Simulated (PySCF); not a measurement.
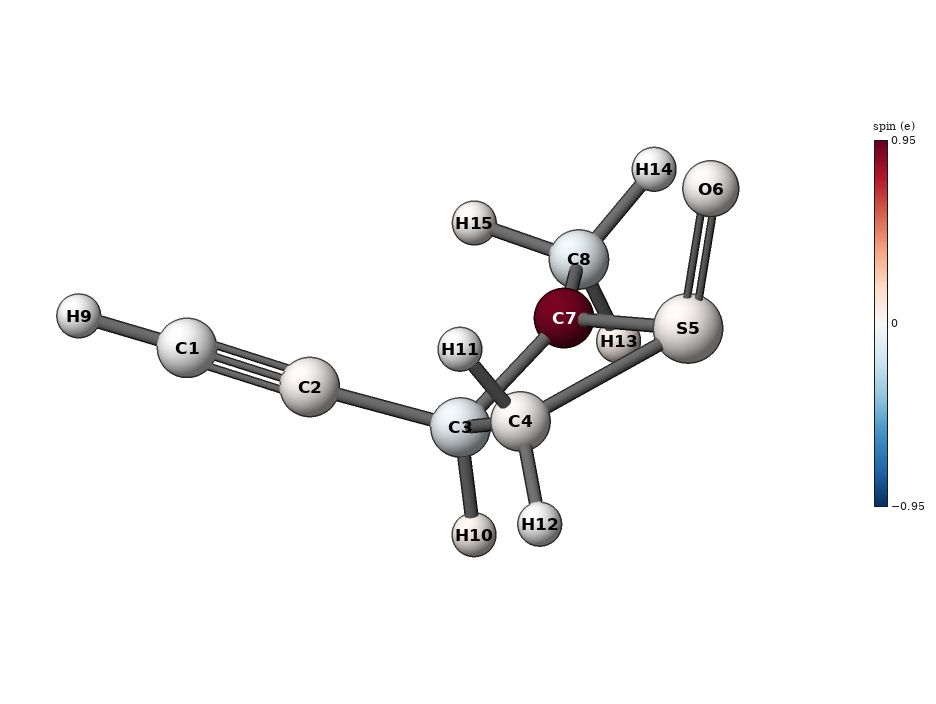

Atoms are coloured by their Mulliken spin populations. Charge 0, doublet. The computed structure is the end point of a GFN2-xTB optimisation. No frequency run is at hand to confirm it as a minimum. Properties computed with UKS B3LYP, pcH-1 on C H O S, non-relativistic (PySCF 2.14.0).

### Which atom carries the largest spin population?

C7 (0.91 e).

### Which atom has the lowest spin population?

C8 (−0.07 e); a negative value comes from spin polarisation.

List the Mulliken spin populations.

```tsv
atom	value (e)
C1	0.00
C2	0.03
C3	−0.06
C4	0.02
S5	0.02
O6	0.02
C7	0.91
C8	−0.07
H9	0.00
H10	0.05
H11	0.00
H12	0.00
H13	0.06
H14	0.01
H15	0.02
```

Mulliken values depend strongly on the basis set.

The PySCF run behind this (15 atoms in its input) took 2.2 min of wall time on one thread of Intel Xeon at 2.7 GHz, with a peak memory of 0.97 GiB. The host was shared with other jobs.
